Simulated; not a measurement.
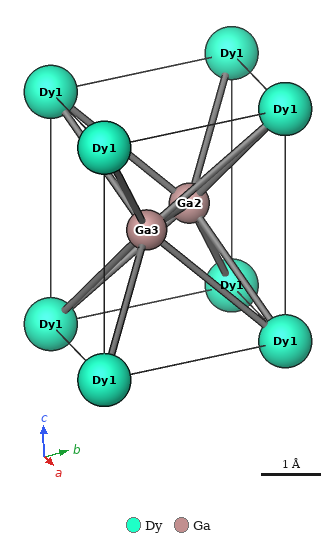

*The structure (ball-and-stick view of the cell of the calculation, seen slightly off an axis; atoms are numbered from 1 in the order of the input).*

Near neighbours in the crystal (not all of them lie inside the picture): Dy has 12 Ga at 3.15 to 3.21 Å; Ga has 6 Dy at 3.15 to 3.21 Å and 3 Ga at 2.44 Å.

**Single-point calculation, with input and output: DyGa$_{2}$**

System: DyGa$_{2}$ (C2/m, 3 atoms in the cell).
Method: DFT, PBE, plane waves, PAW, Ueff = 6 eV on Dy f.

The structure was built on a prototype by a generator; it need not be a known phase. The run did not end well. Figures and captions count atoms from 1; the log counts them from 0 in places.

### What the program printed
```
Dy: projections on atomic orbitals take those of the free atom [Kr 4d10] 4f10 5s2 5p6 5d0 6s2, of charge +0.00 (hamiltonian.pseudopotentials.projection_atoms); the dataset's partial waves leave at most 3.1e-4 of an orbital's norm unspanned inside its sphere
Ga: projections on atomic orbitals take those of the free atom [Ar] 3d10 4s2 4p1, of charge +0.00 (hamiltonian.pseudopotentials.projection_atoms); the dataset's partial waves leave at most 1.1e-6 of an orbital's norm unspanned inside its sphere
Engine: dft, aarch64-unknown-linux-gnu
Pseudopotentials: kind: paw
Pseudopotential: Dy, paw, valence charge 20, recommended cutoff 420 eV (normal), Dy.paw
Pseudopotential: Ga, paw, valence charge 13, recommended cutoff 420 eV (normal), Ga.paw
Functional definition: PBE
  parameter kappa = 0.804
  parameter beta = 0.06672455060314922
  exchange = pbe_x(kappa = kappa, mu = beta*pi^2/3)
  correlation = pbe_c(beta = beta)
Crystal: 3 atoms, lattice volume = 63.092 Å³
Basis set: ecut = 420 eV, 1207 PW (Γ), exchange–correlation on 60×60×60 points (8 copies of the dense FFT grid, shifted against one another)
Bands: 33, of which v1, the nominal top of the filled ones, is band 23 counted from 1 (22 counted from 0)
Symmetry: 4 space group operations
Space group: C2/m (ITA 12), of the structure as read, at distance tolerance 4.0e-5 Å
Magnetic group: BNS 12.58 (UNI 65), of the structure as read, at distance tolerance 4.0e-5 Å
k-points: 114 of 384
Non-local potential: Dy, projectors of the file, l = 0: 3, l = 1: 2, l = 2: 2, l = 3: 3
Non-local potential: Ga, projectors of the file, l = 0: 2, l = 1: 2, l = 2: 3, l = 3: 1
PAW form: soft (Blöchl's): semilocal exchange-correlation on the pseudo side does not see the compensation charge
PAW one-centre angular grid: Dy, 590 points (default); XC on 64 Gauss nodes
PAW one-centre angular grid: Ga, 590 points (default); XC on 64 Gauss nodes
Initial density: superposition of atomic densities (chi_scale 0.1, normalization cell, long waves kept (reshape's long-wave potential 0.00 eV rms))
Initial wavefunctions: pseudopotential atomic-orbital guess
Functional: x = pbe(κ = 0.804, μ = 0.2195149727645171), c = pbe(β = 0.06672455060314922)
SCF iter   1: F=—  HF=-18172.364558 eV  |F-HF|=—  |Δ(HF+E_count)|=         —  Δρ=4.68e-2 (↑2.85e-2 ↓4.68e-2)  dr2=1.63e0  dr2_m=3.89e-1  M=4.995 μB ∫|m|=5.023 μB  β_m=0.30  ethr=3.10e-3  ⟨swp⟩=5.2  Hψ=28607  notcnv=0
preconditioner: auto → Kerker (q_TF=auto, 2.588 Å⁻¹)  [metal: Δε(μ)=0.024 eV  Ē_g=14.294 eV  σ=0.300 eV  W_gap=0.04  n_scr=20 (ndim 8)  ℏωp=31.0 eV  f_vac=0.000  D(μ)=1.56/eV (n_scr^D=8)]
spin=Collinear: Kerker preconditioning applied to the charge; magnetization (m = ρ↑ − ρ↓) channel mixes plain (no charge-response kernel on spin).
SCF iter   2: F=—  HF=-18172.150295 eV  |F-HF|=—  |Δ(HF+E_count)|=   2.14e-1  Δρ=4.00e-2 (↑1.91e-2 ↓4.00e-2)  dr2=7.46e-1  dr2_m=3.20e-1  M=5.063 μB ∫|m|=5.097 μB  β_m=0.65  ethr=3.10e-3  ⟨swp⟩=2.1  Hψ=13652  notcnv=0
SCF iter   3: F=—  HF=-18172.658042 eV  |F-HF|=—  |Δ(HF+E_count)|=   5.08e-1  Δρ=1.31e-2 (↑7.81e-3 ↓1.31e-2)  dr2=1.67e-1  dr2_m=2.38e-2  M=5.161 μB ∫|m|=5.215 μB  β_m=0.68  ethr=1.62e-3  ⟨swp⟩=2.0  Hψ=14568  notcnv=0
SCF iter   4: F=—  HF=-18172.534947 eV  |F-HF|=—  |Δ(HF+E_count)|=   1.23e-1  Δρ=6.44e-3 (↑5.37e-3 ↓6.44e-3)  dr2=1.25e-2  dr2_m=1.50e-2  M=5.172 μB ∫|m|=5.234 μB  β_m=0.63  ethr=3.63e-4  ⟨swp⟩=2.0  Hψ=15071  notcnv=0
SCF iter   5: F=—  HF=-18172.575364 eV  |F-HF|=—  |Δ(HF+E_count)|=   4.04e-2  Δρ=1.50e-3 (↑1.46e-3 ↓1.50e-3)  dr2=3.57e-3  dr2_m=2.07e-4  M=5.167 μB ∫|m|=5.228 μB  β_m=0.82  ethr=2.72e-5  ⟨swp⟩=2.4  Hψ=14671  notcnv=0
SCF iter   6: F=—  HF=-18172.578583 eV  |F-HF|=—  |Δ(HF+E_count)|=   3.22e-3  Δρ=4.58e-4 (↑4.58e-4 ↓3.89e-4)  dr2=6.00e-4  dr2_m=9.82e-6  M=5.165 μB ∫|m|=5.226 μB  β_m=0.83  ethr=7.75e-6  ⟨swp⟩=2.7  Hψ=14305  notcnv=0
SCF iter   7: F=—  HF=-18172.578873 eV  |F-HF|=—  |Δ(HF+E_count)|=   2.90e-4  Δρ=6.82e-4 (↑1.51e-4 ↓6.82e-4)  dr2=3.08e-4  dr2_m=5.14e-5  M=5.165 μB ∫|m|=5.226 μB  β_m=0.74  ethr=1.31e-6  ⟨swp⟩=2.0  Hψ=13465  notcnv=0
```

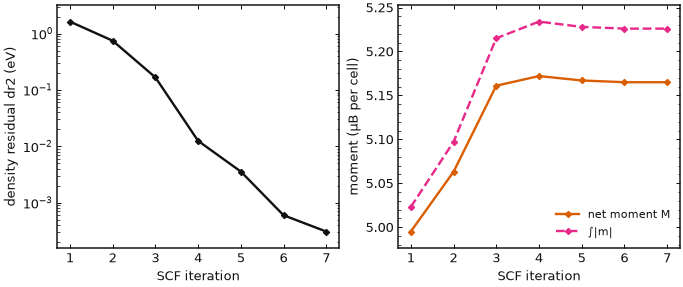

*Convergence of the self-consistent field: density residual dr2 and magnetic moment against the SCF iteration.*

The run ended after 7 iterations. The net moment goes from 5.0 to 5.2 μB per cell.

```
Error: SIGTERM received: cancelled by the caller after 7 completed SCF iterations
```

This output came from the following input.

### Input file
```yaml
crystal:
  lattice:
    - [4.213995223415, -0.003579938708788, -0.00203787499544]
    - [-2.110097929615, 3.654796822991, -9.119426251133e-12]
    - [-0.002352123295577, -0.00135799900766, 4.0985332591]
  atoms:
    - { symbol: Dy, position: [0.0, 0.0, 0.0], spin: 5.0 }
    - { symbol: Ga, position: [0.3336803366, 0.6668401683, 0.4897189219] }
    - { symbol: Ga, position: [0.6663196634, 0.3331598317, 0.5102810781] }
basis:
  ecutwfc: 420
  ecutrho_ratio: 4
kpoints:
  mp_grid: { grid: [8, 8, 6] }
hamiltonian:
  xc: pbe
  hubbard: { sites: [{ species: Dy, l: f, u_eff: 6.0 }] }
scf:
  occupations: { method: gaussian, width: 0.3 }
output:
  forces: true
  stress: true
  write_density: true
  write_potential: true
  elf: true
  volumetric_format: npy
magnetization:
  spin_polarized: true
```

Run as:
```bash
dft run input.yaml --threads 2 --pin off --max-ram 2662MiB --backend cpu --events-out ev --progress --plain --runs-dir out
```

### Outcome

```tsv
quantity	value
outcome	stopped at the time limit
space group (tolerance 0.01 Å)	C2/m (12)
hardware	2 threads of Arm Neoverse V1, 24 GiB of memory available, shared host
wall time	52 s (CPU time 99 s)
peak memory	0.61 GiB
```

Settings chosen away from the usual ones: scf.occupations.method = "gaussian", scf.occupations.width = 0.3. The run was cut off by its time limit, so the output is incomplete. The program warns: cancelled by the caller after 7 completed SCF iterations.
